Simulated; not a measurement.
**Nudged elastic band, with input and output: CuSi16 (part 1 of 2)**

CuSi16 (defect cell, 17 atoms in the cell), computed with DFT PBEsol, scalar-relativistic, plane waves, PAW, PAW set soft_1, spin-polarised.

One setting was made poor on purpose. It belongs to a series of runs on one base structure; here: band between the two ends. Figures and captions count atoms from 1; the log counts them from 0 in places.

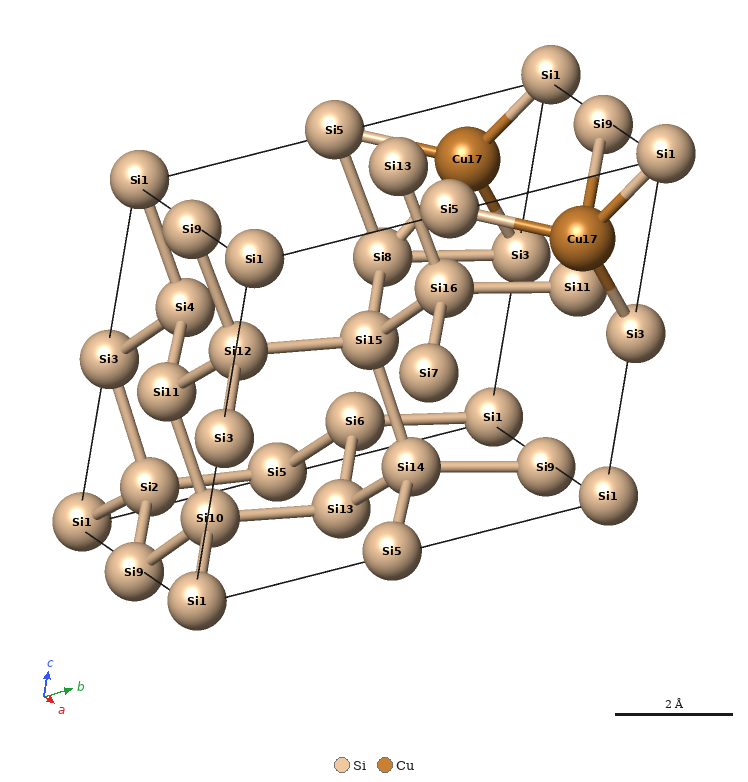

The starting structure (ball-and-stick view of the cell of the calculation, seen slightly off an axis; atoms are numbered from 1 in the order of the input). An atom can appear more than once, as a periodic image.

Input file
```yaml
crystal:
  lattice:
    - [0.0, 5.43, 5.43]
    - [5.43, 0.0, 5.43]
    - [5.43, 5.43, 0.0]
  atoms:
    - { symbol: Si, position: [-0.0052263, 0.01019719, 0.01013163] }
    - { symbol: Si, position: [0.15149204, 0.11597391, 0.11608592] }
    - { symbol: Si, position: [-0.00537888, 0.01044344, 0.48456069] }
    - { symbol: Si, position: [0.11158718, 0.14266952, 0.62281439] }
    - { symbol: Si, position: [-0.005402, 0.48446984, 0.0104693] }
    - { symbol: Si, position: [0.11159214, 0.62279015, 0.14275503] }
    - { symbol: Si, position: [-0.04110261, 0.51346685, 0.51357817] }
    - { symbol: Si, position: [0.11154583, 0.62268142, 0.62263913] }
    - { symbol: Si, position: [0.52355394, -0.00786263, -0.00787797] }
    - { symbol: Si, position: [0.62249026, 0.12956268, 0.12963727] }
    - { symbol: Si, position: [0.48385643, 0.01032925, 0.50270438] }
    - { symbol: Si, position: [0.62225807, 0.12956808, 0.61818643] }
    - { symbol: Si, position: [0.48388535, 0.50263953, 0.0103416] }
    - { symbol: Si, position: [0.6222046, 0.61817927, 0.12963608] }
    - { symbol: Si, position: [0.48392726, 0.50274013, 0.50282964] }
    - { symbol: Si, position: [0.58782188, 0.63734049, 0.63734727] }
    - { symbol: Cu, position: [1.02327962, 0.82535449, 0.82547063] }
magnetization:
  spin_polarized: true
basis:
  ecutwfc: 420.0
kpoints:
  mp_grid: { grid: [2, 2, 2] }
hamiltonian:
  xc: pbesol
  pseudopotentials: { kind: paw, paw: { folder: soft_1 } }
scf:
  occupations: { method: fermi_dirac, width: 0.02 }
  lower_state_search: "off"
  max_iter: 77
neb:
  images: 2
  f_tol: 0.05
  max_iterations: 50
  order_check: false
  final_atoms:
    - { symbol: Si, position: [-0.01318121, 0.03893927, -0.01309923] }
    - { symbol: Si, position: [0.12212023, 0.14128191, 0.12216542] }
    - { symbol: Si, position: [0.00587278, 0.00328422, 0.4952833] }
    - { symbol: Si, position: [0.12226576, 0.14132017, 0.61397489] }
    - { symbol: Si, position: [0.00244898, 0.5135847, 0.00254504] }
    - { symbol: Si, position: [0.11042661, 0.66815426, 0.11051079] }
    - { symbol: Si, position: [0.00247277, 0.51356891, 0.48096226] }
    - { symbol: Si, position: [0.13984994, 0.63077773, 0.61458043] }
    - { symbol: Si, position: [0.49522858, 0.00325582, 0.00594053] }
    - { symbol: Si, position: [0.61389062, 0.14131806, 0.12233166] }
    - { symbol: Si, position: [0.49530851, 0.00302631, 0.49537832] }
    - { symbol: Si, position: [0.63261, 0.10171872, 0.63267288] }
    - { symbol: Si, position: [0.48087593, 0.51356245, 0.00256562] }
    - { symbol: Si, position: [0.6145214, 0.63075288, 0.1399278] }
    - { symbol: Si, position: [0.50891612, 0.47276929, 0.50899553] }
    - { symbol: Si, position: [0.61450608, 0.63059798, 0.61456685] }
    - { symbol: Cu, position: [0.80305463, 0.59000242, 0.80316057] }
```

Run as:
```bash
dft run input.yaml --threads 2 --pin off --max-ram 5120MiB --backend cpu --events-out ev --progress --plain --runs-dir out
```

Output
```
Warning: neb: disabling space-group detection — the band's intermediate images generally break the endpoint symmetry, so no spatial operation reduces the k-mesh or symmetrises the density, except that a semilocal band can use its path's symmetry ahead of convergence; time reversal is kept, so that k and −k are solved as one point where they differ and the mesh holds both, and exact exchange and, on two spinor components, a DFT+U term hold to it where the run has them: on two components no moment then forms, and a state that bears one, which a typed moment (crystal.atoms[].spin; refused beside efield: under a hybrid functional) reaches, can lie lower, under hf by electronvolts; crystal.symmetry.detect: false (a key that needs symmetry detection or time reversal refuses this as the deck is read) with time_reversal: false beside it drops time reversal too
Warning: [file] the record states the generating functional pbe (its physics header spells it `PBE`), which answers neither for hamiltonian.xc's functional nor for the pbesol family's — results may be inconsistent (PPs are generated against a specific XC)
Warning: [file] the record states the generating functional pbe (its physics header spells it `PBE`), which answers neither for hamiltonian.xc's functional nor for the pbesol family's — results may be inconsistent (PPs are generated against a specific XC)
Engine: dft, x86_64-unknown-linux-gnu
Pseudopotentials: kind: paw
Pseudopotential: Si, paw, valence charge 4, recommended cutoff 420 eV (normal), [file]
Pseudopotential: Cu, paw, valence charge 19, recommended cutoff 420 eV (normal), [file]
Functional definition: PBEsol
  exchange = pbesol_x
  correlation = pbesol_c
parallel-image band execution: 2 concurrent image workers
NEB image 0
Crystal: 17 atoms, lattice volume = 320.206 Å³
Basis set: ecut = 420 eV, 6231 PW (Γ), exchange–correlation on 108×108×108 points (8 copies of the dense FFT grid, shifted against one another)
Bands: 59, of which v1, the nominal top of the filled ones, is band 42 counted from 1 (41 counted from 0)
Symmetry: 1 space group operations
k-points: 8
Non-local potential: Si, projectors of the file, l = 0: 2, l = 1: 2, l = 2: 1
Non-local potential: Cu, projectors of the file, l = 0: 3, l = 1: 2, l = 2: 3, l = 3: 1
PAW form: soft (Blöchl's): semilocal exchange-correlation on the pseudo side does not see the compensation charge
PAW frozen core: Si, regenerated for the run's functional, and the local potential with it (the file was generated under x = pbe(κ = 0.804, μ = 0.2195149727645171), c = pbe(β = 0.06672455060314922))
PAW frozen core: Cu, regenerated for the run's functional, and the local potential with it (the file was generated under x = pbe(κ = 0.804, μ = 0.2195149727645171), c = pbe(β = 0.06672455060314922))
PAW one-centre angular grid: Si, 110 points (default); XC on 64 Gauss nodes
PAW one-centre angular grid: Cu, 590 points (default); XC on 64 Gauss nodes
Initial density: superposition of atomic densities (chi_scale 0.1, normalization cell)
Initial wavefunctions: pseudopotential atomic-orbital guess
Functional: x = pbesol(κ = 0.804, μ = 0.12345679012345678), c = pbesol(β = 0.046)
SCF iter   1: F=—  HF=-16534.575917 eV  |F-HF|=—  |Δ(HF+E_count)|=         —  Δρ=6.51e-2 (↑6.51e-2 ↓6.51e-2)  dr2=4.35e1  dr2_m=0.00e0  M=0.000 μB ∫|m|=0.000 μB  β_m=0.30  ethr=3.10e-3  ⟨swp⟩=10.5  Hψ=2702  notcnv=0  defer=20
preconditioner: auto → Resta (q_TF=auto, 2.179 Å⁻¹)  ε∞=6.5  [insulator: Δε(μ)=0.192 eV  Ē_g=7.684 eV  σ=0.020 eV  W_gap=0.98  n_scr=58 (ndim 8)  ℏωp=18.0 eV  f_vac=0.000  D(μ)=0.53/eV (n_scr^D=0)  ε∞_Penn≈6.5]
spin=Collinear: Resta preconditioning applied to the charge; magnetization (m = ρ↑ − ρ↓) channel mixes plain (no charge-response kernel on spin).
SCF iter   2: F=—  HF=-16533.476549 eV  |F-HF|=—  |Δ(HF+E_count)|=    1.10e0  Δρ=3.75e-2 (↑3.75e-2 ↓3.75e-2)  dr2=1.22e1  dr2_m=0.00e0  M=0.000 μB ∫|m|=0.000 μB  β_m=0.26  ethr=3.10e-3  ⟨swp⟩=4.0  Hψ=1490  notcnv=0  defer=75
SCF iter   3: F=—  HF=-16530.773913 eV  |F-HF|=—  |Δ(HF+E_count)|=    2.70e0  Δρ=1.66e-2 (↑1.66e-2 ↓1.66e-2)  dr2=3.05e0  dr2_m=0.00e0  M=0.000 μB ∫|m|=0.000 μB  β_m=0.49  ethr=3.10e-3  ⟨swp⟩=3.0  Hψ=978  notcnv=0  defer=75
SCF iter   4: F=—  HF=-16530.156035 eV  |F-HF|=—  |Δ(HF+E_count)|=   6.18e-1  Δρ=1.24e-2 (↑1.24e-2 ↓1.24e-2)  dr2=1.62e0  dr2_m=0.00e0  M=0.000 μB ∫|m|=0.000 μB  β_m=0.55  ethr=3.10e-3  ⟨swp⟩=3.4  Hψ=1037  notcnv=0  defer=78
SCF iter   5: F=—  HF=-16529.895929 eV  |F-HF|=—  |Δ(HF+E_count)|=   2.60e-1  Δρ=2.17e-3 (↑2.17e-3 ↓2.17e-3)  dr2=6.10e-2  dr2_m=0.00e0  M=0.000 μB ∫|m|=0.000 μB  β_m=0.77  ethr=1.96e-3  ⟨swp⟩=2.0  Hψ=677  notcnv=0  defer=78
SCF iter   6: F=—  HF=-16529.896136 eV  |F-HF|=—  |Δ(HF+E_count)|=   2.07e-4  Δρ=4.08e-4 (↑4.08e-4 ↓4.08e-4)  dr2=1.82e-3  dr2_m=0.00e0  M=0.000 μB ∫|m|=0.000 μB  β_m=0.85  ethr=7.35e-5  ⟨swp⟩=2.8  Hψ=714  notcnv=0  defer=78
SCF iter   7: F=—  HF=-16529.897096 eV  |F-HF|=—  |Δ(HF+E_count)|=   9.60e-4  Δρ=3.04e-4 (↑3.04e-4 ↓3.04e-4)  dr2=1.03e-3  dr2_m=0.00e0  M=0.000 μB ∫|m|=0.000 μB  β_m=0.84  ethr=2.19e-6  ⟨swp⟩=2.0  Hψ=666  notcnv=0  defer=78
SCF iter   8: F=—  HF=-16529.897055 eV  |F-HF|=—  |Δ(HF+E_count)|=   4.04e-5  Δρ=1.88e-4 (↑1.88e-4 ↓1.88e-4)  dr2=4.17e-4  dr2_m=0.00e0  M=0.000 μB ∫|m|=0.000 μB  β_m=0.92  ethr=1.24e-6  ⟨swp⟩=1.0  Hψ=394  notcnv=0  defer=78
SCF iter   9: F=—  HF=-16529.897017 eV  |F-HF|=—  |Δ(HF+E_count)|=   3.85e-5  Δρ=1.06e-4 (↑1.06e-4 ↓1.06e-4)  dr2=1.25e-4  dr2_m=0.00e0  M=0.000 μB ∫|m|=0.000 μB  β_m=0.83  ethr=5.02e-7  ⟨swp⟩=1.0  Hψ=394  notcnv=0  defer=78
SCF iter  10: F=—  HF=-16529.896992 eV  |F-HF|=—  |Δ(HF+E_count)|=   2.45e-5  Δρ=3.53e-6 (↑3.53e-6 ↓3.53e-6)  dr2=1.37e-7  dr2_m=0.00e0  M=0.000 μB ∫|m|=0.000 μB  β_m=0.87  ethr=1.50e-7  ⟨swp⟩=2.0  Hψ=576  notcnv=0  defer=78
SCF iter  11: F=—  HF=-16529.896961 eV  |F-HF|=—  |Δ(HF+E_count)|=   3.12e-5  Δρ=1.66e-6 (↑1.66e-6 ↓1.66e-6)  dr2=2.95e-8  dr2_m=0.00e0  M=0.000 μB ∫|m|=0.000 μB  β_m=0.93  ethr=1.20e-10  ⟨swp⟩=4.1  Hψ=1477  notcnv=0
SCF iter  12: F=-16529.896961 eV  HF=-16529.896961 eV  |F-HF|=5.95e-9  |Δ(HF+E_count)|=  5.42e-10  Δρ=6.71e-7 (↑6.71e-7 ↓6.71e-7)  dr2=5.63e-9  dr2_m=0.00e0  M=0.000 μB ∫|m|=0.000 μB  ethr=3.56e-11  ⟨swp⟩=2.0  Hψ=1355  notcnv=0
SCF 1 converged in 12 iterations: F = -16529.896961 eV  dr2 = 5.63e-9
  greatest PAW one-centre occupation: 1.000 electrons in one spin orbital (limit 2), on the Cu atom at site 16 (counted from 0), in its partial waves of l = 0
NSCF: frozen V_eff on 8 k-points
NEB image 3
SCF iter   1: F=—  HF=-16534.549230 eV  |F-HF|=—  |Δ(HF+E_count)|=         —  Δρ=6.43e-2 (↑6.43e-2 ↓6.43e-2)  dr2=4.24e1  dr2_m=0.00e0  M=0.000 μB ∫|m|=0.000 μB  β_m=0.30  ethr=3.10e-3  ⟨swp⟩=10.5  Hψ=2717  notcnv=0  defer=14
preconditioner: auto → Resta (q_TF=auto, 2.179 Å⁻¹)  ε∞=6.5  [insulator: Δε(μ)=0.194 eV  Ē_g=7.682 eV  σ=0.020 eV  W_gap=0.98  n_scr=58 (ndim 8)  ℏωp=18.0 eV  f_vac=0.000  D(μ)=0.50/eV (n_scr^D=0)  ε∞_Penn≈6.5]
spin=Collinear: Resta preconditioning applied to the charge; magnetization (m = ρ↑ − ρ↓) channel mixes plain (no charge-response kernel on spin).
SCF iter   2: F=—  HF=-16533.361670 eV  |F-HF|=—  |Δ(HF+E_count)|=    1.19e0  Δρ=3.68e-2 (↑3.68e-2 ↓3.68e-2)  dr2=1.18e1  dr2_m=0.00e0  M=0.000 μB ∫|m|=0.000 μB  β_m=0.26  ethr=3.10e-3  ⟨swp⟩=4.0  Hψ=1466  notcnv=0  defer=74
SCF iter   3: F=—  HF=-16530.759886 eV  |F-HF|=—  |Δ(HF+E_count)|=    2.60e0  Δρ=1.63e-2 (↑1.63e-2 ↓1.63e-2)  dr2=2.96e0  dr2_m=0.00e0  M=0.000 μB ∫|m|=0.000 μB  β_m=0.49  ethr=3.10e-3  ⟨swp⟩=3.0  Hψ=978  notcnv=0  defer=74
SCF iter   4: F=—  HF=-16530.144430 eV  |F-HF|=—  |Δ(HF+E_count)|=   6.15e-1  Δρ=1.21e-2 (↑1.21e-2 ↓1.21e-2)  dr2=1.53e0  dr2_m=0.00e0  M=0.000 μB ∫|m|=0.000 μB  β_m=0.55  ethr=3.10e-3  ⟨swp⟩=3.4  Hψ=859  notcnv=0  defer=75
SCF iter   5: F=—  HF=-16529.893911 eV  |F-HF|=—  |Δ(HF+E_count)|=   2.51e-1  Δρ=1.63e-3 (↑1.63e-3 ↓1.63e-3)  dr2=3.78e-2  dr2_m=0.00e0  M=0.000 μB ∫|m|=0.000 μB  β_m=0.77  ethr=1.84e-3  ⟨swp⟩=2.0  Hψ=697  notcnv=0  defer=75
SCF iter   6: F=—  HF=-16529.897442 eV  |F-HF|=—  |Δ(HF+E_count)|=   3.53e-3  Δρ=4.67e-4 (↑4.67e-4 ↓4.67e-4)  dr2=1.93e-3  dr2_m=0.00e0  M=0.000 μB ∫|m|=0.000 μB  β_m=0.79  ethr=4.55e-5  ⟨swp⟩=3.2  Hψ=793  notcnv=0  defer=75
SCF iter   7: F=—  HF=-16529.897811 eV  |F-HF|=—  |Δ(HF+E_count)|=   3.69e-4  Δρ=2.75e-4 (↑2.75e-4 ↓2.75e-4)  dr2=9.36e-4  dr2_m=0.00e0  M=0.000 μB ∫|m|=0.000 μB  β_m=0.81  ethr=2.32e-6  ⟨swp⟩=2.0  Hψ=729  notcnv=0  defer=75
SCF iter   8: F=—  HF=-16529.897785 eV  |F-HF|=—  |Δ(HF+E_count)|=   2.59e-5  Δρ=1.78e-4 (↑1.78e-4 ↓1.78e-4)  dr2=3.87e-4  dr2_m=0.00e0  M=0.000 μB ∫|m|=0.000 μB  β_m=0.88  ethr=1.13e-6  ⟨swp⟩=1.0  Hψ=397  notcnv=0  defer=75
SCF iter   9: F=—  HF=-16529.897746 eV  |F-HF|=—  |Δ(HF+E_count)|=   3.86e-5  Δρ=9.59e-5 (↑9.59e-5 ↓9.59e-5)  dr2=1.05e-4  dr2_m=0.00e0  M=0.000 μB ∫|m|=0.000 μB  β_m=0.94  ethr=4.67e-7  ⟨swp⟩=1.0  Hψ=397  notcnv=0  defer=75
SCF iter  10: F=—  HF=-16529.897733 eV  |F-HF|=—  |Δ(HF+E_count)|=   1.31e-5  Δρ=4.57e-6 (↑4.57e-6 ↓4.57e-6)  dr2=2.79e-7  dr2_m=0.00e0  M=0.000 μB ∫|m|=0.000 μB  β_m=0.93  ethr=1.26e-7  ⟨swp⟩=2.0  Hψ=580  notcnv=0  defer=75
SCF iter  11: F=—  HF=-16529.897691 eV  |F-HF|=—  |Δ(HF+E_count)|=   4.21e-5  Δρ=1.06e-6 (↑1.06e-6 ↓1.06e-6)  dr2=1.86e-8  dr2_m=0.00e0  M=0.000 μB ∫|m|=0.000 μB  β_m=0.96  ethr=1.20e-10  ⟨swp⟩=4.4  Hψ=1475  notcnv=0
SCF iter  12: F=-16529.897691 eV  HF=-16529.897691 eV  |F-HF|=6.84e-10  |Δ(HF+E_count)|=  4.66e-10  Δρ=2.01e-7 (↑2.01e-7 ↓2.01e-7)  dr2=1.02e-9  dr2_m=0.00e0  M=0.000 μB ∫|m|=0.000 μB  ethr=2.25e-11  ⟨swp⟩=1.9  Hψ=1205  notcnv=0
[...]
NSCF: frozen V_eff on 8 k-points
NEB end point (image 0): max|allowed force component| = 2.894e-2 eV/Å (the criterion of neb.relax_end_points is 1.000e-2)
NEB end point (image 3): max|allowed force component| = 2.135e-2 eV/Å (the criterion of neb.relax_end_points is 1.000e-2)
NEB image 1
preconditioner: auto → Resta (q_TF=auto, 2.179 Å⁻¹)  ε∞=6.1  [insulator: Δε(μ)=0.055 eV  Ē_g=7.972 eV  σ=0.020 eV  W_gap=0.59  n_scr=58 (ndim 8)  ℏωp=18.0 eV  f_vac=0.000  D(μ)=5.57/eV (n_scr^D=26)  ε∞_Penn≈6.1]
spin=Collinear: Resta preconditioning applied to the charge; magnetization (m = ρ↑ − ρ↓) channel mixes plain (no charge-response kernel on spin).
preconditioner: auto → Kerker (q_TF=auto, 2.179 Å⁻¹)  [metal: Δε(μ)=0.013 eV  Ē_g=8.381 eV  σ=0.020 eV  W_gap=0.16  n_scr=58 (ndim 8)  ℏωp=18.0 eV  f_vac=0.000  D(μ)=6.48/eV (n_scr^D=26)]
spin=Collinear: Kerker preconditioning applied to the charge; magnetization (m = ρ↑ − ρ↓) channel mixes plain (no charge-response kernel on spin).
NEB image 2
preconditioner: auto → Resta (q_TF=auto, 2.179 Å⁻¹)  ε∞=6.1  [insulator: Δε(μ)=0.048 eV  Ē_g=7.972 eV  σ=0.020 eV  W_gap=0.53  n_scr=58 (ndim 8)  ℏωp=18.0 eV  f_vac=0.000  D(μ)=5.65/eV (n_scr^D=26)  ε∞_Penn≈6.1]
spin=Collinear: Resta preconditioning applied to the charge; magnetization (m = ρ↑ − ρ↓) channel mixes plain (no charge-response kernel on spin).
preconditioner: auto → Kerker (q_TF=auto, 2.179 Å⁻¹)  [metal: Δε(μ)=0.026 eV  Ē_g=8.379 eV  σ=0.020 eV  W_gap=0.32  n_scr=58 (ndim 8)  ℏωp=18.0 eV  f_vac=0.000  D(μ)=6.03/eV (n_scr^D=26)]
spin=Collinear: Kerker preconditioning applied to the charge; magnetization (m = ρ↑ − ρ↓) channel mixes plain (no charge-response kernel on spin).
NEB iter   1: max|band force component| = 1.201e1 eV/Å  barrier→ = 4.9055 eV  barrier← = 4.9063 eV  Δτ_max = 0.1957 Å  (44 SCF iters)
  M     (μB):  +0.0000  +0.0000  +0.0000  +0.0000
  M_abs (μB):   0.0000   0.0000   0.0000   0.0000
NEB image 1
Initial density: handed on by an earlier stage of this run
Initial wavefunctions: those handed on with the density
preconditioner: auto → Resta (q_TF=auto, 2.179 Å⁻¹)  ε∞=6.1  [insulator: Δε(μ)=0.058 eV  Ē_g=7.966 eV  σ=0.020 eV  W_gap=0.61  n_scr=58 (ndim 8)  ℏωp=18.0 eV  f_vac=0.000  D(μ)=4.98/eV (n_scr^D=26)  ε∞_Penn≈6.1]
spin=Collinear: Resta preconditioning applied to the charge; magnetization (m = ρ↑ − ρ↓) channel mixes plain (no charge-response kernel on spin).
NEB image 2
preconditioner: auto → Resta (q_TF=auto, 2.179 Å⁻¹)  ε∞=6.1  [insulator: Δε(μ)=0.053 eV  Ē_g=7.964 eV  σ=0.020 eV  W_gap=0.57  n_scr=58 (ndim 8)  ℏωp=18.0 eV  f_vac=0.000  D(μ)=5.71/eV (n_scr^D=26)  ε∞_Penn≈6.1]
spin=Collinear: Resta preconditioning applied to the charge; magnetization (m = ρ↑ − ρ↓) channel mixes plain (no charge-response kernel on spin).
NEB iter   2: max|band force component| = 4.643e0 eV/Å  barrier→ = 1.5795 eV  barrier← = 1.5802 eV  Δτ_max = 0.1933 Å  (18 SCF iters)
[... from here on the SCF iterations and repeated set-up lines of each step are left out, up to the last step ...]
NEB image 1
NEB image 2
NEB iter   3: max|band force component| = 2.530e0 eV/Å  barrier→ = 0.6670 eV  barrier← = 0.6677 eV  Δτ_max = 0.1944 Å  (16 SCF iters)
NEB image 1
NEB image 2
NEB iter   4: max|band force component| = 1.166e0 eV/Å  barrier→ = 0.2081 eV  barrier← = 0.2088 eV  Δτ_max = 0.1507 Å  (17 SCF iters)
NEB image 1
NEB image 2
NEB iter   5: max|band force component| = 6.381e-1 eV/Å  barrier→ = 0.0752 eV  barrier← = 0.0759 eV  Δτ_max = 0.0577 Å  (18 SCF iters)
NEB image 1
NEB image 2
NEB iter   6: max|band force component| = 3.747e-1 eV/Å  barrier→ = 0.0497 eV  barrier← = 0.0505 eV  CI = image 2  Δτ_max = 0.1858 Å  (16 SCF iters)
NEB image 1
NEB image 2
NEB iter   7: max|band force component| = 2.915e-1 eV/Å  barrier→ = 0.0839 eV  barrier← = 0.0846 eV  CI = image 2  Δτ_max = 0.1682 Å  (17 SCF iters)
NEB image 1
NEB image 2
NEB iter   8: max|band force component| = 3.097e-1 eV/Å  barrier→ = 0.1083 eV  barrier← = 0.1090 eV  CI = image 2  Δτ_max = 0.0552 Å  (17 SCF iters)
NEB image 1
NEB image 2
NEB iter   9: max|band force component| = 1.200e-1 eV/Å  barrier→ = 0.0778 eV  barrier← = 0.0785 eV  CI = image 2  Δτ_max = 0.0319 Å  (16 SCF iters)
NEB image 1
NEB image 2
NEB iter  10: max|band force component| = 5.934e-2 eV/Å  barrier→ = 0.0741 eV  barrier← = 0.0748 eV  CI = image 2  Δτ_max = 0.0280 Å  (16 SCF iters)
  M     (μB):  +0.0000  +0.0000  +0.0000  +0.0000
  M_abs (μB):   0.0000   0.0000   0.0000   0.0000
NEB image 1
preconditioner: auto → Kerker (q_TF=auto, 2.179 Å⁻¹)  [metal: Δε(μ)=0.020 eV  Ē_g=7.839 eV  σ=0.020 eV  W_gap=0.24  n_scr=58 (ndim 8)  ℏωp=18.0 eV  f_vac=0.000  D(μ)=13.24/eV (n_scr^D=112)]
spin=Collinear: Kerker preconditioning applied to the charge; magnetization (m = ρ↑ − ρ↓) channel mixes plain (no charge-response kernel on spin).
NEB image 2
preconditioner: auto → Kerker (q_TF=auto, 2.179 Å⁻¹)  [metal: Δε(μ)=0.008 eV  Ē_g=7.816 eV  σ=0.020 eV  W_gap=0.10  n_scr=58 (ndim 8)  ℏωp=18.0 eV  f_vac=0.000  D(μ)=16.99/eV (n_scr^D=168)]
spin=Collinear: Kerker preconditioning applied to the charge; magnetization (m = ρ↑ − ρ↓) channel mixes plain (no charge-response kernel on spin).
NEB image 1
NSCF: frozen V_eff on 8 k-points
NEB image 2
NSCF: frozen V_eff on 8 k-points
the band table was solved once a step of the walk had ended and its energy, with any forces and stress, was formed, with the checks that follow a solve (2297 applications of the Hamiltonian). They found nothing against the state; the energy, forces and stress were not computed again (output.eigenvalues in the input reference)
NEB iter  11: max|band force component| = 2.735e-2 eV/Å  barrier→ = 0.0724 eV  barrier← = 0.0732 eV  CI = image 2  Δτ_max = 0.0000 Å  (15 SCF iters)
  M     (μB):  +0.0000  +0.0000  +0.0000  +0.0000
  M_abs (μB):   0.0000   0.0000   0.0000   0.0000
```

A run of the PBEsol path search behind this (17 atoms in its input) took 1.8 min of wall time on 2 threads of Intel Xeon at 2.6 GHz (Ice Lake), with a peak memory of 1.2 GiB. The host was shared, and the program was a development build.
